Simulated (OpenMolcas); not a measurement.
# O2F (SMILES [O]OF) at UKT3/ANO-XS-VDZ (DKH2, Cholesky decomposition, population LoProp)

Aim: the energy change on altering one bond length of O2F at UKT3/ANO-XS-VDZ (DKH2, Cholesky decomposition, population LoProp), from 2 runs. 

The calculation is run with OpenMolcas 26.06.

10 further runs of the same task are left out: 3 that didn't finish, 7 set aside as unsound or not needed.

### Step 1. The system as given

O2F: 3 atoms, total charge 0, spin state doublet. As SMILES, `[O]OF`. Geometry: relaxed at GFN2-xTB.

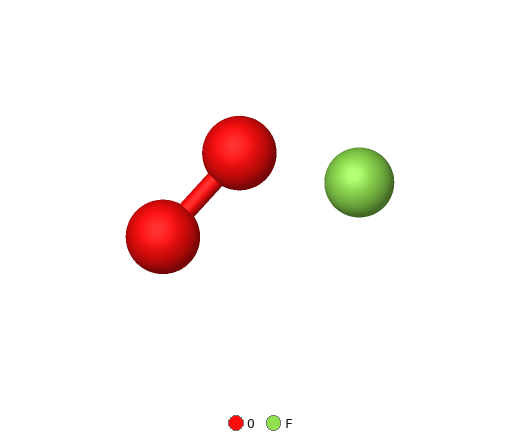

Viewed from a chosen angle; oxygen red, fluorine green.

### Step 2. Energy and one-electron properties at UKT3/ANO-XS-VDZ (DKH2, Cholesky decomposition, population LoProp)

File run.input:

```
&GATEWAY
 Coord
 3
 angstrom
 O        0.949760      -0.292600       0.491570
 O        0.124690       0.486900       0.122000
 F       -1.074440      -0.194290      -0.613560
 Basis=ANO-XS-VDZ
 Group=NoSym

&SEWARD
 High
 Relativistic=R02E00

&SCF
 UHF
 Spin=2
 KSDFT=KT3
 PrOrbitals=1 1

&LOPROP
 NoField
```

Started as:

```
$ export MOLCAS_MEM=1860
$ pymolcas run.input > run.log
```

The log of the run:

```text
--- Start Module: gateway ---

                                              &GATEWAY

                       available to each process: 1.9 GB of memory, 1 thread

++    Symmetry information:
      ---------------------

                    Character Table for C1

                             E
                    a        1  x, y, xy, Rz, z, xz, Ry, yz, Rx, I
--

++    Basis set information:
      ----------------------

      Basis set label: O.ANO-XS...3S2P.

      Electronic valence basis set:
      ------------------
      Associated Effective Charge   8.000000 au
      Associated Actual Charge      8.000000 au
      Nuclear Model: Finite nucleus - Gaussian distribution
        Gaussian exponent, Xi/bohr**(-2):  5.86314E+08

      Shell  nPrim  nBasis  Cartesian Spherical Contaminant
         s       8       3        X
         p       4       2        X

      Basis set label: F.ANO-XS...3S2P.

      Electronic valence basis set:
      ------------------
      Associated Effective Charge   9.000000 au
      Associated Actual Charge      9.000000 au
      Nuclear Model: Finite nucleus - Gaussian distribution
        Gaussian exponent, Xi/bohr**(-2):  5.35469E+08

      Shell  nPrim  nBasis  Cartesian Spherical Contaminant
         s       8       3        X
         p       4       2        X
--

++    Molecular structure info:
      -------------------------

                    ************************************************
                    **** Cartesian Coordinates / bohr, angstrom ****
                    ************************************************

     Center  Label                x              y              z                     x              y              z
        1      O1               1.794786      -0.552934       0.928933              0.949760      -0.292600       0.491570
        2      O2               0.235630       0.920108       0.230547              0.124690       0.486900       0.122000
        3      F3              -2.030397      -0.367155      -1.159460             -1.074440      -0.194290      -0.613560

                    ***************************************
                    *    InterNuclear Distances / bohr    *
                    ***************************************

               1 O1            2 O2            3 F3
    1 O1       0.000000
    2 O2       2.255784        0.000000
    3 F3       4.362101        2.953649        0.000000

                    *******************************************
                    *    InterNuclear Distances / angstrom    *
                    *******************************************

               1 O1            2 O2            3 F3
    1 O1       0.000000
    2 O2       1.193710        0.000000
    3 F3       2.308325        1.563004        0.000000

                    **************************************
                    *    Valence Bond Angles / degree    *
                    **************************************
                          Atom centers                 Phi
                      1 O1       2 O2       3 F3       113.04
--

            Nuclear Potential Energy             69.25393767 au

--- Stop Module: gateway /rc=_RC_ALL_IS_WELL_ ---

--- Start Module: seward ---

                                              &SEWARD

                       available to each process: 1.9 GB of memory, 1 thread

               SEWARD will generate:
                  Multipole Moment integrals up to order  2
                  Kinetic Energy integrals
                  Nuclear Attraction integrals (finite nuclei - Gaussian type)
                  One-Electron Hamiltonian integrals
                  Velocity integrals
                  Relativistic Douglas-Kroll-Hess integrals:
                    - Parametrization         : EXP
                    - DKH order of Hamiltonian: 2
                    - DKH order of Properties : 0
                         - multipole moment operators
                         - electric potential operators
                         - contact operators
                  Orbital angular momentum around ( -0.1196  -0.0216  -0.0683 )
                  Velocity quadrupole around ( -0.1196  -0.0216  -0.0683 )
                  Cholesky decomposed two-electron repulsion integrals
                   - CD Threshold:   1.00E-08

                   Integrals are discarded if absolute value <: 1.00E-40
                   Integral cutoff threshold is set to       <: 1.00E-40

            Nuclear Potential Energy             69.25393767 au

      Basis set specifications :
      Symmetry species         a
      Basis functions           27

--- Stop Module: seward /rc=_RC_ALL_IS_WELL_ ---

--- Start Module: scf ---

                                                &SCF

                       available to each process: 1.9 GB of memory, 1 thread

++    Input section:
      --------------

      Header of the integral files:

      Cartesian coordinates in angstrom:
      -----------------------------------------------------
      No.  Label        X            Y            Z
      -----------------------------------------------------
       1   O1         0.94976000  -0.29260000   0.49157000
       2   O2         0.12469000   0.48690000   0.12200000
       3   F3        -1.07444000  -0.19429000  -0.61356000
      -----------------------------------------------------
      Nuclear repulsion energy =   69.25393767
--

++    Orbital specifications:
      -----------------------

[... 61 lines left out ...]
++ Convergence information
                               UHF KT3        iterations: Energy and convergence statistics
[... 17 lines left out ...]
       Convergence after  19 Iterations
[... 3 lines left out ...]
 *                                             SCF/KS-DFT Program, Final results                                             *
 *                                                       Final Results                                                       *
[... 112 lines left out ...]
      Title: Natural orbitals
[... 11 lines left out ...]
          Orbital           21        22        23        24        25        26        27
          Energy            1.0159    1.6698    1.5333    0.9660    1.1361    0.8918    1.0795
          Occ. No.          0.0000    0.0000    0.0000    0.0000    0.0000    0.0000    0.0000

--

++    Molecular properties:
      ---------------------

      Charge (e):
                      =   -0.0000
      Dipole Moment (debye):
      Origin of the operator (angstrom)=   -0.0633   -0.0114   -0.0361
                   X=  1.0185E+00               Y=  4.2936E-01               Z=  6.0844E-01           Total=  1.2617E+00
      Quadrupole Moment (debye*angstrom):
      Origin of the operator (angstrom)=   -0.0633   -0.0114   -0.0361
                  XX= -1.5456E+01              XY=  3.6283E-01              XZ= -6.7571E-01              YY= -1.4660E+01
                  YZ=  1.4517E-01              ZZ= -1.4515E+01
      In traceless form (debye*angstrom)
                  XX= -8.6871E-01              XY=  5.4424E-01              XZ= -1.0136E+00              YY=  3.2576E-01
                  YZ=  2.1775E-01              ZZ=  5.4295E-01
--

--- Stop Module: scf /rc=_RC_ALL_IS_WELL_ ---
--- Module scf spent 1 second ---

--- Start Module: loprop ---

                                              &LOPROP

                       available to each process: 1.9 GB of memory, 1 thread

  No dynamic properties will be computed.

  Expansion centers of the domains are for the
   atomic domains: the atom center
   bond domains  : the center of the bond

 Multipole moments will be processed up to order  2

 **********************************************************************************
 *                            The Localized properties                            *
 **********************************************************************************

 ====================
 ATOMIC DOMAIN: O1
 ====================
 Domain center:  :  1.79478629 -0.55293386  0.92893267 / bohr
 Expansion center:  1.79478629 -0.55293386  0.92893267 / bohr
 Total charge    :  0.00367253

 Electronic multipole moments:
Electronic Charge
 -7.99632747

Electronic Dipole
 -0.43140280  0.40173202 -0.19387559
... with nuclear contribution
 -0.43140280  0.40173202 -0.19387559

Electronic Quadrupole
 -3.21030529 -0.16293112  0.07461823 -3.33904654 -0.08555915 -3.34621613
... with nuclear contribution
 -3.21030529 -0.16293112  0.07461823 -3.33904654 -0.08555915 -3.34621613

Dipole magnitude:  0.62055196

 =========================
 BOND DOMAIN: O2    ,O1
 =========================
 Domain center:  :  1.01520812  0.18358689  0.57973963 / bohr
 Expansion center:  1.01520812  0.18358689  0.57973963 / bohr
 Total charge    : -0.00000000

 Electronic multipole moments:
Electronic Charge
 -0.00000000

Electronic Dipole
  0.01901277 -0.01669464  0.00865501

Electronic Quadrupole
  0.37119012 -0.59829146  0.27692170  0.29273930 -0.27046742 -0.12678689

Dipole magnitude:  0.02674147

 ====================
 ATOMIC DOMAIN: O2
 ====================
 Domain center:  :  0.23562995  0.92010765  0.23054659 / bohr
 Expansion center:  0.23562995  0.92010765  0.23054659 / bohr
 Total charge    :  0.20937145

 Electronic multipole moments:
Electronic Charge
 -7.79062855

Electronic Dipole
  0.22088735 -0.56447879  0.06002194
... with nuclear contribution
  0.22088735 -0.56447879  0.06002194

Electronic Quadrupole
 -2.91219826 -0.01765576  0.19527588 -3.04332823  0.01505428 -3.16063296
... with nuclear contribution
 -2.91219826 -0.01765576  0.19527588 -3.04332823  0.01505428 -3.16063296

Dipole magnitude:  0.60912245

 =========================
 BOND DOMAIN: F3    ,O2
 =========================
 Domain center:  : -0.89738369  0.27647638 -0.46445689 / bohr
 Expansion center: -0.89738369  0.27647638 -0.46445689 / bohr
 Total charge    : -0.00000000

 Electronic multipole moments:
Electronic Charge
 -0.00000000

Electronic Dipole
 -0.05248887 -0.01004081 -0.03003396

Electronic Quadrupole
  0.32902935  0.24760512  0.26742755  0.05262961  0.15395361  0.05731653

Dipole magnitude:  0.06130202

 ====================
 ATOMIC DOMAIN: F3
 ====================
 Domain center:  : -2.03039734 -0.36715489 -1.15946036 / bohr
 Expansion center: -2.03039734 -0.36715489 -1.15946036 / bohr
 Total charge    : -0.21304397

 Electronic multipole moments:
Electronic Charge
 -9.21304397

Electronic Dipole
  0.15621537  0.08956981  0.09591492
... with nuclear contribution
  0.15621537  0.08956981  0.09591492

Electronic Quadrupole
 -3.36414874  0.11761611  0.09980588 -3.45884916  0.07173070 -3.45899051
... with nuclear contribution
 -3.36414874  0.11761611  0.09980588 -3.45884916  0.07173070 -3.45899051

Dipole magnitude:  0.20402369

 **********************************************************************************
 *                        The Molecular Multipole Moments                         *
 **********************************************************************************
 Expansion center: -0.08120985 -0.01468015 -0.04637237 / bohr

l=0

xyz    Nuclear        Electronic     Molecular

000     25.00000000    -25.00000000     -0.00000000

l=1

xyz    Nuclear        Electronic     Molecular

100      0.00000000      0.40071333      0.40071333
010      0.00000000      0.16892132      0.16892132
001     -0.00000000      0.23937976      0.23937976

l=2

xyz    Nuclear        Electronic     Molecular

200     63.15197847    -74.67415513    -11.52217666
110      0.47468290     -0.21419388      0.26048902
101     34.86581418    -35.38615949     -0.52034531
020     10.42650832    -21.32822529    -10.90171697
011      1.40220981     -1.29964405      0.10256576
002     19.37391616    -30.17613655    -10.80222039

 **********************************************************************************
 *       Errors introduced by zeroing multipole moments greater than l =  1       *
 **********************************************************************************

l=2

  m     Original       New            Error            Percent

 -2      0.26048902      0.67414612     -0.41365710    158.80
 -1      0.10256576      0.21785374     -0.11528798    112.40
  0      0.23655566      0.75280267     -0.51624700    218.23
  1     -0.52034531     -1.43439455      0.91404924    175.66
  2     -0.31022985     -0.66494094      0.35471110    114.34

Root mean square =       0.53145469

 **********************************************************************************
 *       Errors introduced by zeroing multipole moments greater than l =  0       *
 **********************************************************************************

l=1

  m     Original       New            Error            Percent

 -1      0.16892132      0.26883374     -0.09991242     59.15
  0      0.23937976      0.29869744     -0.05931768     24.78
  1      0.40071333      0.48848950     -0.08777617     21.90

Root mean square =       0.08407484

l=2

  m     Original       New            Error            Percent

 -2      0.26048902     -0.08806676      0.34855578    133.81
 -1      0.10256576     -0.03131464      0.13388040    130.53
  0      0.23655566      0.03727397      0.19928170     84.24
  1     -0.52034531     -0.43713433     -0.08321098     15.99
  2     -0.31022985     -0.46651598      0.15628614     50.38

Root mean square =       0.20517198
--- Stop Module: loprop /rc=_RC_ALL_IS_WELL_ ---

.##################.
.# Happy landing! #.
.##################.

    Timing: Wall=2.48 User=2.11 System=0.32
```

It took 2.7 s on 1 thread of Intel Xeon 6975P-C (Granite Rapids), shared host.

Atomic charges (e):

| atom | Mulliken | program's own |
| --- | --- | --- |
| O1 | +0.040 | +0.004 |
| O2 | +0.146 | +0.209 |
| F3 | -0.186 | -0.213 |

### Step 3. The distorted shape

File run.input:

```
* FO2 Kohn-Sham DFT

&gateway
  coord
  3
  angstrom
  O        1.362320      -0.682373       0.676366
  O        0.124690       0.486900       0.122000
  F       -1.074440      -0.194290      -0.613560
  basis
  ANO-XS-VDZ
  group
  NoSym

&seward
  high
  relativistic
  R02E00

&scf
  uhf
  spin
  2
  ksdft
  KT3
  prorbitals
  1 1

&loprop
  nofield
```

Started as:

```
$ export MOLCAS_MEM=1860
$ pymolcas run.input > run.log
```

The log of the run, shortened:

```text
--- Start Module: gateway ---
[...]
--- Stop Module: gateway /rc=_RC_ALL_IS_WELL_ ---
[...]
      Basis functions           27
[...]
--- Start Module: scf ---
[...]
       Convergence after  29 Iterations
[...]
::    Total KS-DFT energy                            -253.2516599500
[...]
      Total spin, S                                     0.6148690191
[...]
      Total electronic charge=   25.000000
      Total            charge=   -0.000000
[...]
      Dipole Moment (debye):
      Origin of the operator (angstrom)=    0.0661   -0.1337    0.0218
                   X=  5.4349E-01               Y=  6.4111E-02               Z=  3.0662E-01           Total=  6.2730E-01
      Quadrupole Moment (debye*angstrom):
[...]
--- Stop Module: scf /rc=_RC_ALL_IS_WELL_ ---
[...]
--- Start Module: loprop ---
[...]
--- Stop Module: loprop /rc=_RC_ALL_IS_WELL_ ---
[...]
```

Run time: 3.9 s. Hardware: 1 thread of Intel Xeon 6975P-C (Granite Rapids), shared host.

Atomic charges (e):

| atom | Mulliken | program's own |
| --- | --- | --- |
| O1 | +0.027 | +0.021 |
| O2 | +0.066 | +0.063 |
| F3 | -0.093 | -0.084 |

### Step 4. Outcome

Level: UKT3/ANO-XS-VDZ (DKH2, Cholesky decomposition, population LoProp).

| quantity | value |
| --- | --- |
| first shape: total energy | -253.31796 Eh |
| first shape: dipole moment | 1.26 D |
| first shape: HOMO energy (highest over α and β) | -7.53 eV |
| first shape: LUMO energy (lowest over α and β) | -5.26 eV |
| first shape: ⟨S²⟩ | 0.771 |
| distorted shape: total energy | -253.25166 Eh |
| distorted shape: dipole moment | 0.63 D |
| distorted shape: HOMO energy (highest over α and β) | -7.97 eV |
| distorted shape: LUMO energy (lowest over α and β) | -6.42 eV |
| distorted shape: ⟨S²⟩ | 0.993 |
| energy change with the O1–O2 bond stretched from 1.194 to 1.791 Å | 1.804 eV |

**Reading.** With the O1–O2 bond stretched from 1.194 to 1.791 Å the energy rises by 1.80 eV (42 kcal/mol). The first shape isn't relaxed at this level, so the change isn't measured from a minimum. Mulliken charges (first shape) run from -0.19 on F3 to +0.15 on O2; they depend strongly on the basis. ⟨S²⟩ (distorted shape) is 0.99 where a pure doublet has 0.75: the reference is spin-contaminated. Mulliken charges (distorted shape) run from -0.09 on F3 to +0.07 on O2.
